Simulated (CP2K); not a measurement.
# [SiCl3]+ (SMILES Cl[Si+](Cl)Cl) at BLYP-D3(BJ)/DZVP-MOLOPT-SR-GTH (core potential)

What is the energy change on altering one bond length of [SiCl3]+ at BLYP-D3(BJ)/DZVP-MOLOPT-SR-GTH (core potential)? 

The results are computed with CP2K 2026.2.

1 further run of the same task is left out (set aside as unsound or not needed). Runs told in other sessions of the task aren't counted.

**1. The structure to begin with**

[SiCl3]+ has 4 atoms, charge +1, and is taken as a singlet. As SMILES, `Cl[Si+](Cl)Cl`. The shape is that of a PBE0-D4/def2-TZVP optimisation.

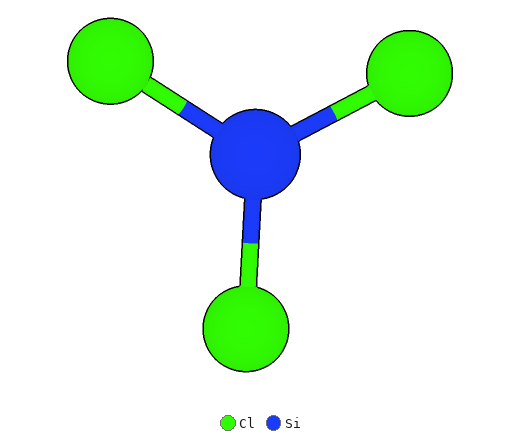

The structure, seen from a chosen angle (chlorine green, silicon blue).

**2. The energy at BLYP-D3(BJ)/DZVP-MOLOPT-SR-GTH (core potential)**

Contents of run.inp:

```
&global
  project run
  run_type ENERGY
  print_level MEDIUM
&end global

&force_eval
  method QUICKSTEP
  &dft
    basis_set_file_name BASIS_MOLOPT
    potential_file_name GTH_POTENTIALS
    charge 1
    multiplicity 1
    &qs
      method GPW
      eps_default 1.0E-10
    &end qs
    ! plane-wave cutoff in Ry
    &mgrid
      cutoff 400
      rel_cutoff 50
      ngrids 4
    &end mgrid
    ! cluster boundary conditions
    &poisson
      periodic NONE
      poisson_solver MULTIPOLE
    &end poisson
    &scf
      scf_guess ATOMIC
      eps_scf 1.0E-06
      max_scf 100
      added_mos 10
      &diagonalization
        algorithm STANDARD
      &end diagonalization
      &mixing
        method BROYDEN_MIXING
        alpha 0.3
        nbuffer 8
      &end mixing
    &end scf
    ! functional
    &xc
      &xc_functional BLYP
      &end xc_functional
      &vdw_potential
        potential_type PAIR_POTENTIAL
        &pair_potential
          type DFTD3(BJ)
          parameter_file_name dftd3.dat
          reference_functional BLYP
          r_cutoff 15
        &end pair_potential
      &end vdw_potential
    &end xc
    ! extra output
    &print
      &moments
        periodic F
        reference COM
        max_moment 1
      &end moments
      &mo ON
        energies T
        occupation_numbers T
        ndigits 6
        &each
          qs_scf 0
        &end each
        add_last NUMERIC
      &end mo
      &hirshfeld OFF
      &end hirshfeld
    &end print
  &end dft
  ! structure
  &subsys
    ! box in angstrom
    &cell
      abc [angstrom] 10.3 9 9.4
      periodic NONE
    &end cell
    &coord
      UNIT bohr
      Cl    -2.9404138    -1.1759766     1.8725296
      Si     0.0000000    -0.0001890    -0.0001890
      Cl     3.3485947    -1.2653606     0.8494319
      Cl    -0.4081808     2.4415262    -2.7217725
    &end coord
    &topology
      &center_coordinates
      &end center_coordinates
    &end topology
    &kind Cl
      basis_set DZVP-MOLOPT-SR-GTH-q7
      potential GTH-BLYP-q7
    &end kind
    &kind Si
      basis_set DZVP-MOLOPT-SR-GTH-q4
      potential GTH-BLYP-q4
    &end kind
  &end subsys
&end force_eval
```

Launch:

```bash
$ OMP_NUM_THREADS=1 cp2k.psmp -i run.inp > run.out 2>&1
```

Log:

```text
CP2K| version string:                                       CP2K version 2026.2
[...]
 GLOBAL| Method name                                                        CP2K
[...]
 GLOBAL| Run type                                                         ENERGY
[...]
 DFT| Spin restricted Kohn-Sham (RKS) calculation                            RKS
 DFT| Multiplicity                                                             1
[...]
 DFT| Charge                                                                   1
[...]
 FUNCTIONAL| BECKE88:
 FUNCTIONAL| LYP:
[...]
 QS| Method:                                                                 GPW
[...]
 QS| Density cutoff [a.u.]:                                                200.0
[...]
 QS| Relative density cutoff [a.u.]:                                        25.0
[...]
                             - Atoms:                                          4
[...]
                             - Spherical basis functions:                     52
[...]
 Number of electrons:                                                         24
[...]
     1 NoMix/Diag. 0.30E+00    1.1     1.12009968       -48.2944966850 -4.83E+01
[...]
    18 Broy./Diag. 0.30E+00    1.4     0.00000025       -48.5154097775  8.82E-07
  *** SCF run converged in    18 steps ***
[...]
  Overlap energy of the core charge distribution:               0.00000002172104
  Self energy of the core charge distribution:               -111.39929582023881
  Core Hamiltonian energy:                                     25.21170551780332
  Hartree energy:                                              47.23515279560436
  Exchange-correlation energy:                                 -9.54904261261220
  Dispersion energy:                                           -0.01392967975570
  Total energy:                                               -48.51540977747797
[...]
                     Mulliken Population Analysis
 #  Atom  Element  Kind  Atomic population                           Net charge
       1     Cl       1          6.826700                              0.173300
       2     Si       2          3.521623                              0.478377
       3     Cl       1          6.825536                              0.174464
       4     Cl       1          6.826141                              0.173859
 # Total charge                             24.000000                  1.000000
[...]
  Dipole moment [Debye]
    X=  0.5559587E-02 Y=  0.9601644E-02 Z= -0.1258035E-01  Total=      0.0167740
 ENERGY| Total FORCE_EVAL ( QS ) energy [hartree]            -48.515409777477970
[...]
```

Wall time 27 s (1 thread of AMD EPYC 7B13 (Zen 3), shared host); peak memory 1.4 GiB.

**3. The distorted shape**

Contents of gas.inp:

```
&GLOBAL
  PROJECT_NAME gas
  RUN_TYPE ENERGY
  PRINT_LEVEL MEDIUM
&END GLOBAL
&FORCE_EVAL
  METHOD QS
  &DFT
    BASIS_SET_FILE_NAME BASIS_MOLOPT
    POTENTIAL_FILE_NAME GTH_POTENTIALS
    CHARGE 1
    &QS
      METHOD GPW
      EPS_DEFAULT 1.0E-10
    &END QS
    &MGRID
      CUTOFF 400
      REL_CUTOFF 50
      NGRIDS 4
    &END MGRID
    &POISSON
      PERIODIC NONE
      POISSON_SOLVER MULTIPOLE
    &END POISSON
    &SCF
      SCF_GUESS ATOMIC
      EPS_SCF 1.0E-06
      MAX_SCF 50
      &OT
        MINIMIZER DIIS
        PRECONDITIONER FULL_ALL
      &END OT
      &OUTER_SCF
        EPS_SCF 1.0E-06
        MAX_SCF 8
      &END OUTER_SCF
    &END SCF
    &XC
      &XC_FUNCTIONAL BLYP
      &END XC_FUNCTIONAL
      &VDW_POTENTIAL
        POTENTIAL_TYPE PAIR_POTENTIAL
        &PAIR_POTENTIAL
          TYPE DFTD3(BJ)
          PARAMETER_FILE_NAME dftd3.dat
          REFERENCE_FUNCTIONAL BLYP
          R_CUTOFF 15
        &END PAIR_POTENTIAL
      &END VDW_POTENTIAL
    &END XC
    # extra output
    &PRINT
      &MOMENTS
        PERIODIC F
        REFERENCE COM
        MAX_MOMENT 1
      &END MOMENTS
      &MO_CUBES
        NLUMO 3
        NHOMO -1
        WRITE_CUBE F
      &END MO_CUBES
      &HIRSHFELD OFF
      &END HIRSHFELD
    &END PRINT
  &END DFT
  # atoms, cell and kinds
  &SUBSYS
    # box in angstrom
    &CELL
      ABC 10.3 9.2 9.6
      PERIODIC NONE
    &END CELL
    &COORD
      UNIT bohr
      Cl    -2.8791905    -1.5422149     2.2807445
      Si     0.0612233    -0.3664273     0.4080259
      Cl     3.4098180    -1.6315990     1.2576468
      Cl    -0.4081808     2.4415262    -2.7217725
    &END COORD
    &TOPOLOGY
      &CENTER_COORDINATES
      &END CENTER_COORDINATES
    &END TOPOLOGY
    &KIND Cl
      BASIS_SET DZVP-MOLOPT-SR-GTH-q7
      POTENTIAL GTH-BLYP-q7
    &END KIND
    &KIND Si
      BASIS_SET DZVP-MOLOPT-SR-GTH-q4
      POTENTIAL GTH-BLYP-q4
    &END KIND
  &END SUBSYS
&END FORCE_EVAL
```

Launch:

```bash
$ OMP_NUM_THREADS=1 cp2k.psmp gas.inp > gas.out
```

Log:

```text
CP2K| version string:                                       CP2K version 2026.2
[...]
 GLOBAL| Method name                                                        CP2K
[...]
 GLOBAL| Run type                                                         ENERGY
[...]
 DFT| Spin restricted Kohn-Sham (RKS) calculation                            RKS
 DFT| Multiplicity                                                             1
[...]
 DFT| Charge                                                                   1
[...]
 FUNCTIONAL| BECKE88:
 FUNCTIONAL| LYP:
[...]
 QS| Method:                                                                 GPW
[...]
 QS| Density cutoff [a.u.]:                                                200.0
[...]
 QS| Relative density cutoff [a.u.]:                                        25.0
[...]
                             - Atoms:                                          4
[...]
                             - Spherical basis functions:                     52
[...]
 Number of electrons:                                                         24
[...]
     1 OT DIIS     0.15E+00    1.1     0.16988867       -47.3862503196 -4.74E+01
[...]
    21 OT DIIS     0.15E+00    1.1     0.00000061       -48.4941880826 -1.45E-11
  *** SCF run converged in    21 steps ***
[...]
  Overlap energy of the core charge distribution:               0.00000001449395
  Self energy of the core charge distribution:               -111.39929582023881
  Core Hamiltonian energy:                                     24.98692147971833
  Hartree energy:                                              47.40447511520592
  Exchange-correlation energy:                                 -9.47301637049756
  Dispersion energy:                                           -0.01327250127940
  Total energy:                                               -48.49418808259757
[...]
                     Mulliken Population Analysis
 #  Atom  Element  Kind  Atomic population                           Net charge
       1     Cl       1          6.799403                              0.200597
       2     Si       2          3.464027                              0.535973
       3     Cl       1          6.798378                              0.201622
       4     Cl       1          6.938192                              0.061808
 # Total charge                             24.000000                  1.000000
[...]
  Dipole moment [Debye]
    X=  0.1460443E+00 Y= -0.8320663E+00 Z=  0.9224444E+00  Total=      1.2508265
[...]
 HOMO - LUMO gap [eV] :    3.651946
 ENERGY| Total FORCE_EVAL ( QS ) energy [hartree]            -48.494188082597567
[...]
```

It took 30 s on 1 thread of AMD EPYC 7B13 (Zen 3), shared host; peak memory 0.82 GiB.

**4. Summary of results**

Level: BLYP-D3(BJ)/DZVP-MOLOPT-SR-GTH (core potential).

```
                                                           quantity          value
                                          first shape: total energy   -48.51541 Eh
                                           first shape: HOMO energy      -13.82 eV
                                           first shape: LUMO energy       -8.95 eV
                                         first shape: HOMO–LUMO gap        4.87 eV
                                     first shape: dispersion energy  -36.57 kJ/mol
                                      distorted shape: total energy   -48.49419 Eh
                                       distorted shape: HOMO energy      -13.35 eV
                                       distorted shape: LUMO energy       -9.70 eV
                                     distorted shape: HOMO–LUMO gap        3.65 eV
                                 distorted shape: dispersion energy  -34.85 kJ/mol
energy change with the Si2–Cl4 bond stretched from 1.947 to 2.239 Å       0.577 eV
```

With the Si2–Cl4 bond stretched from 1.947 to 2.239 Å the energy rises by 0.58 eV (55.7 kJ/mol). The first shape isn't relaxed at this level, so the change isn't measured from a minimum.
